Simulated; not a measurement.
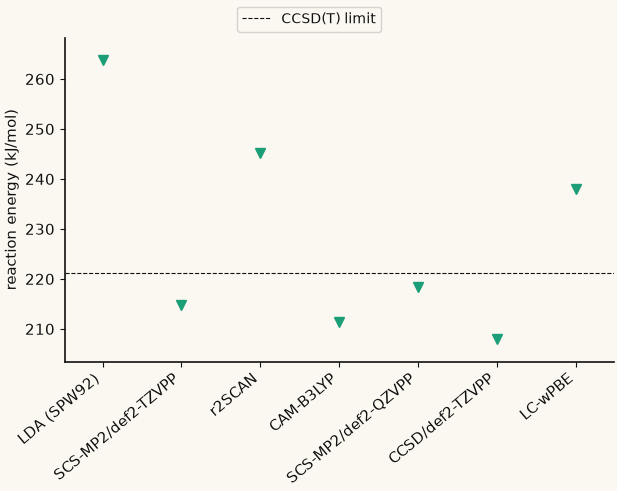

Electronic reaction energy of B₂SiH₆O (B[SiH2]BO) → B₂H₄O (BBO) + SiH₂ ([SiH2]) [singlet] (SMILES in brackets) at several levels (functionals in def2-TZVPP unless a basis is named), isolated molecules at PBE0-D4 triple-zeta geometries, minima by their frequencies, no zero-point or thermal terms. The line is frozen-core CCSD(T) at the basis limit (MP2 extrapolated from triple and quadruple zeta, plus CCSD(T) less MP2 in a smaller set). The distance of SCS-MP2/def2-TZVPP, SCS-MP2/def2-QZVPP and CCSD/def2-TZVPP to the limit includes basis error. The limit lies 5.7 kJ/mol from CCSD(T)/def2-TZVPP, so the line itself is uncertain by a part of that.

Question: What range do the values span, the line included?

Answer: From 207.9 kJ/mol (CCSD/def2-TZVPP) to 263.8 kJ/mol (LDA (SPW92)).

Question: Give the values.

Answer:
| level | kJ/mol | less CCSD(T) limit |
| --- | --- | --- |
| LDA (SPW92) | 263.8 | 42.7 |
| SCS-MP2/def2-TZVPP | 214.8 | −6.3 |
| r2SCAN | 245.2 | 24.1 |
| CAM-B3LYP | 211.5 | −9.6 |
| SCS-MP2/def2-QZVPP | 218.3 | −2.8 |
| CCSD/def2-TZVPP | 207.9 | −13.2 |
| LC-wPBE | 238.1 | 17.0 |
| CCSD(T) limit | 221.1 | 0.0 |

Caveats: one conformer of each flexible molecule.
